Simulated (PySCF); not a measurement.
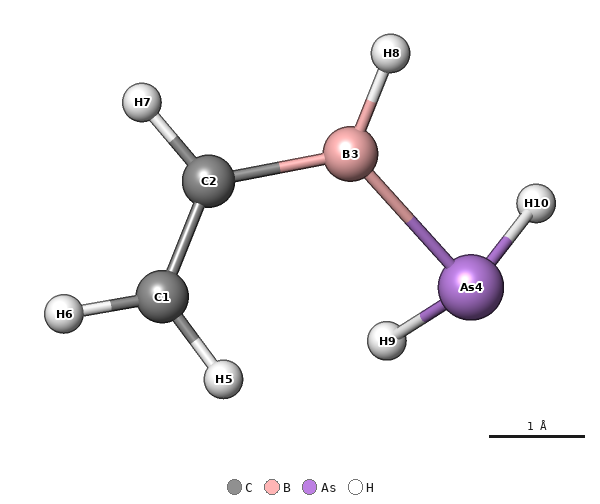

**Figure 1.** The structure as given in the input (ball-and-stick view, seen at a tilt; atoms are numbered from 1 in the order of the input). Bond lengths as drawn: As–B 2.00 Å, As–H 1.50 Å, B–C 1.54 Å, B–H 1.18 Å, C–C 1.33 Å and C–H 1.08 to 1.09 Å.

# NMR shielding calculation of C2H6AsB

System: C2H6AsB.
Method: PBE0/pcJ-1 As:dyall-v2z GIAO NMR shielding, X2C with spin-orbit coupling, screened-nuclear two-electron part, Gaussian nuclei, gas phase (PySCF 2.14.0).

Some settings of this run were made unusual or wrong on purpose. The geometry comes from this level: GFN2-xTB. Figures and captions count atoms from 1; the log counts them from 0 in places.

What the program printed:
```
spin-free SCF
final grid: 78936 points
cycle   1  E = -2365.0482544323  dE =  1.503e-01  |g| = 3.510e-01  |ddm| = 2.472e+00
cycle   2  E = -2365.0455333072  dE =  2.721e-03  |g| = 3.221e-01  |ddm| = 5.273e-01
cycle   3  E = -2365.0692831927  dE = -2.375e-02  |g| = 8.742e-02  |ddm| = 3.291e-01
cycle   4  E = -2365.0707141648  dE = -1.431e-03  |g| = 4.886e-02  |ddm| = 9.828e-02
cycle   5  E = -2365.0713386123  dE = -6.244e-04  |g| = 6.866e-03  |ddm| = 3.819e-02
cycle   6  E = -2365.0713522890  dE = -1.368e-05  |g| = 1.387e-03  |ddm| = 8.935e-03
cycle   7  E = -2365.0713526622  dE = -3.732e-07  |g| = 8.039e-04  |ddm| = 1.826e-03
cycle   8  E = -2365.0713527302  dE = -6.797e-08  |g| = 9.775e-05  |ddm| = 4.946e-04
cycle   9  E = -2365.0713527322  dE = -2.016e-09  |g| = 2.613e-05  |ddm| = 1.137e-04
converged SCF energy = -2365.0713527322
two-component SCF
cycle   1  E = -2365.0257838495  dE = -2.365e+03  |FDS-SDF| = 1.715e+01
cycle   2  E = -2365.1239812558  dE = -9.820e-02  |FDS-SDF| = 7.906e-02
cycle   3  E = -2365.1240523814  dE = -7.113e-05  |FDS-SDF| = 2.804e-03
cycle   4  E = -2365.1240540905  dE = -1.709e-06  |FDS-SDF| = 1.488e-03
cycle   5  E = -2365.1240542610  dE = -1.705e-07  |FDS-SDF| = 5.392e-04
cycle   6  E = -2365.1240543174  dE = -5.645e-08  |FDS-SDF| = 6.029e-05
cycle   7  E = -2365.1240543201  dE = -2.627e-09  |FDS-SDF| = 3.849e-05
converged, E = -2365.1240543201

Field gradients (au) and densities at the nuclei (bohr^-3)
atom        Vxx        Vyy        Vzz        centre      nuclear mean
  0 C     -0.1370    -0.2790     0.4159        125.970        125.968
  1 C     -0.1139    -0.2744     0.3883        125.926        125.923
  2 B     -0.1950    -0.3159     0.5109         70.951         70.950
  3 As     0.4980     1.7083    -2.2063      32763.666      32726.477
  4 H     -0.1485    -0.1636     0.3121          0.482          0.482
  5 H     -0.1554    -0.1652     0.3206          0.482          0.482
  6 H     -0.1494    -0.1609     0.3103          0.479          0.479
  7 H     -0.1037    -0.1254     0.2290          0.468          0.468
  8 H     -0.0758    -0.0911     0.1669          0.409          0.409
  9 H     -0.0774    -0.0917     0.1691          0.408          0.408
without picture change
  3 As                          -2.2688                     51330.779

Core orbital energies (eV)
atom   shell        mean    spread
  3 As 1s       -11764.457   0.000
  3 As 2s        -1505.891   0.000
  3 As 3s         -197.955   0.000
  3 As 4s          -18.271   0.000
  3 As 2p1/2     -1343.656   0.000
  3 As 2p3/2     -1307.218   0.021
  3 As 3p1/2      -143.050   0.000
  3 As 3p3/2      -137.950   0.079
  3 As 3d3/2       -44.048   0.097
  3 As 3d5/2       -43.320   0.131

Shielding tensors (ppm)
atom      isotropic    diamagn.    paramagn.     s11        s22        s33       span
  0 C        38.09      255.80     -217.71     -74.74      27.90     161.10     235.84
  1 C        30.51      255.06     -224.55     -97.06      14.39     174.21     271.26
  2 B         6.05      190.87     -184.82     -97.20      -9.50     124.85     222.05
  3 As     2011.97     2763.95     -751.98    1864.25    1961.52    2210.15     345.90
  4 H        25.24       32.25       -7.02      21.41      24.64      29.65       8.24
  5 H        25.06       29.99       -4.94      22.87      25.12      27.18       4.32
  6 H        23.98       30.43       -6.45      21.02      24.24      26.69       5.67
  7 H        22.37       29.62       -7.25      13.38      25.57      28.17      14.79
  8 H        29.49       29.88       -0.39      22.22      26.23      40.02      17.81
  9 H        29.56       28.58        0.98      22.66      25.49      40.53      17.87
```

The run was set up as follows.

Input:
```
{"job": {"kind": "hnmr", "xc": "PBE0", "basis": {"default": "pcJ-1", "As": "dyall-v2z"}, "rel": "so", "scf": {"aux": "def2-universal-jkfit", "max_cycle": 74}}, "charge": 0, "multiplicity": 1}
C     -1.543764    -0.647472    -0.046860
C     -0.960573     0.551949    -0.067602
B      0.494530     0.806675     0.379659
As     1.876470    -0.635485     0.412194
H     -0.992332    -1.529344     0.256057
H     -2.581759    -0.804535    -0.298932
H     -1.578227     1.393935    -0.368337
H      0.762668     1.863801     0.822161
H      1.565956    -1.207287    -0.939964
H      2.965915     0.212416    -0.170904
```

The first line tells a small driver script what to run in PySCF; the rest is the geometry in Å.

Launch command:
```bash
OMP_NUM_THREADS=1 python <driver script> task.json out
```

What the run reported:

| quantity | value |
| --- | --- |
| outcome | converged |
| total energy | −2365.124054 hartree |
| HOMO | −7.16 eV |
| LUMO | −2.12 eV |
| dipole moment | 1.24 D |
| isotropic shielding, C | 30.5 to 38.1 ppm |
| isotropic shielding, B | 6.0 ppm |
| isotropic shielding, As | 2012.0 ppm |
| isotropic shielding, H | 22.4 to 29.6 ppm |
| hardware | 1 CPU thread, shared host |
| wall time | 51 s |
| peak memory | 1.2 GiB |

What went wrong:

Some settings of this run were drawn to be unusual or wrong. It converged; results that depend on the unusual settings are not reference values.

Hardware: one thread of Intel Xeon 6975P-C. The machine was shared with other jobs.
